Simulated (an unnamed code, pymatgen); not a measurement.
# Indexing a powder pattern

A single-phase powder gives the lines below with neutrons of λ = 1.5402 Å. Its formula is TiRuS2. Its calculated density is 5.04 g/cm³.

The pattern is calculated, not measured: kinematic powder neutron diffraction, constant wavelength, bound coherent scattering lengths of natural elements, Lorentz factor 1/(sin² θ cos θ), nuclear scattering alone (pymatgen; isotropic B of 0.42 Å² (Ru), 0.72 Å² (Ti) and 0.55 Å² (S)). In this Laue class inequivalent planes fall at the same angle; a line is named by one strong member, which may differ between radiations. Listed are lines of intensity 2 or more between 0° and 90°.

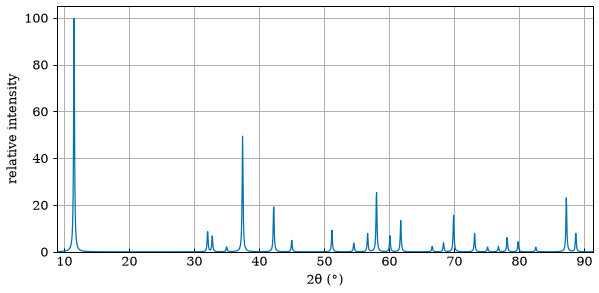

| 2θ (°) | I |
| --- | --- |
| 11.494 | 100.0 |
| 32.042 | 8.9 |
| 32.757 | 6.7 |
| 34.966 | 2.1 |
| 37.422 | 49.5 |
| 42.209 | 20.6 |
| 44.987 | 4.9 |
| 51.168 | 9.2 |
| 54.532 | 4.0 |
| 56.656 | 7.8 |
| 58.021 | 26.4 |
| 60.093 | 6.8 |
| 61.752 | 13.3 |
| 66.588 | 2.4 |
| 68.336 | 3.9 |
| 69.888 | 16.2 |
| 73.120 | 7.9 |
| 75.111 | 2.1 |
| 76.775 | 2.3 |
| 78.120 | 6.2 |
| 79.821 | 4.6 |
| 82.535 | 2.1 |
| 87.233 | 23.4 |
| 88.685 | 7.8 |

Find the lattice, the cell and the symmetry.

The lines index on hexagonal axes, where 1/d² = 4(h² + hk + k²)/(3a²) + l²/c². Least squares over the listed lines gives 4/(3a²) = 0.126556 and 1/c² = 0.001879 Å⁻².

```
2θ (°)  1/d² obs     hkl  1/d² calc
11.494   0.01691     003    0.01691
32.042   0.12844     101    0.12843
32.757   0.13407     012    0.13407
34.966   0.15218     009    0.15218
37.422   0.17352     015    0.17353
42.209   0.21861     107    0.21862
44.987   0.24680     018    0.24680
51.168   0.31444  1 0 10    0.31444
54.532   0.35389  0 1 11    0.35389
56.656   0.37967     110    0.37967
58.021   0.39658     113    0.39658
60.093   0.42273  0 0 15    0.42273
61.752   0.44407  1 0 13    0.44407
66.588   0.50810     021    0.50810
```

(The table shows the first 14 lines; the rest index alike.) Cell: a = 3.2458 Å, c = 23.0707 Å; volume 210.5 Å³.

All indices obey -h+k+l=3n, so the lattice is rhombohedrally centred (R). The space group sets no further condition on zones or rows. Absences alone leave R3, R-3, R32, R3m and R-3m; intensities must choose among them.

Z = ρV/(1.6605 M) = 5.04 × 210.5/(1.6605 × 213.07) = 3.00, so Z = 3.

The pattern was computed from this structure, TiRuS₂, R-3m (no. 166):

| site | atom | x | y | z |
| --- | --- | --- | --- | --- |
| 3b | Ru | 2/3 | 1/3 | 5/6 |
| 3a | Ti | 0 | 0 | 0 |
| 6c | S | 1/3 | 2/3 | 0.7690 |

The structure is made up (other elements in a known structure type) and was relaxed with DFT (PBE) in that symmetry; it need not be stable.

Measured cost of the runs behind these results (TiRuS2), all on 4 threads of Arm Neoverse V1, shared host:

| program | run | level | atoms | k-mesh | cutoff | wall time |
| --- | --- | --- | --- | --- | --- | --- |
| pymatgen | neutron powder pattern | – | – | – | – | 1.6 s |
| unnamed code | cell relaxation | PBE | 4 | 9×9×9 | 420 eV | 20 s |

[Logs are printed without paths, hosts, clocks, repeated set-up lines and the standing remarks that a program may print on its own settings, such as how far it seeks lower states.]

[A formula made up here can match a known compound.]
